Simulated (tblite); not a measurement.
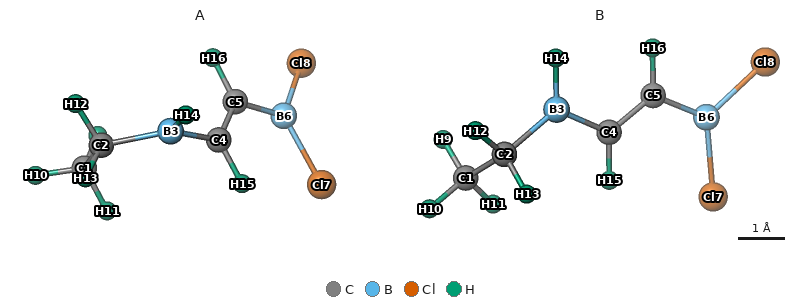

Two geometries of C$_{4}$H$_{8}$B$_{2}$Cl$_{2}$, drawn at one scale. One is the start of a relaxation, the other its converged end. The picture is a ball-and-stick view, seen at a tilt.

Computed with GFN2-xTB geometry optimisation, gas phase in tblite. 

Which one is relaxed?

Answer. Structure A is the relaxed one. The energy falls by 47.4 kJ/mol in 224 geometry steps. The largest move after the best rigid fit is that of H14, 1.99 Å. By element the largest moves are H 1.99 Å, Cl 1.67 Å, B 0.89 Å, C 0.57 Å. Some distances before and after: B6–Cl8 1.852 → 1.727 Å, B6–Cl7 1.845 → 1.728 Å, C2–H13 1.131 → 1.095 Å, C1–H10 1.123 → 1.088 Å. Among the angles between lasting bonds that change: B3–C4–C5 122.0° → 129.1°, C1–C2–B3 111.3° → 116.9°, C5–C4–H15 120.6° → 116.0°. Groups turn about B3–C4 by about 95°, C2–B3 by about 65°. The run took 3.1 s on 1 thread of Arm Neoverse N1, on a shared host.
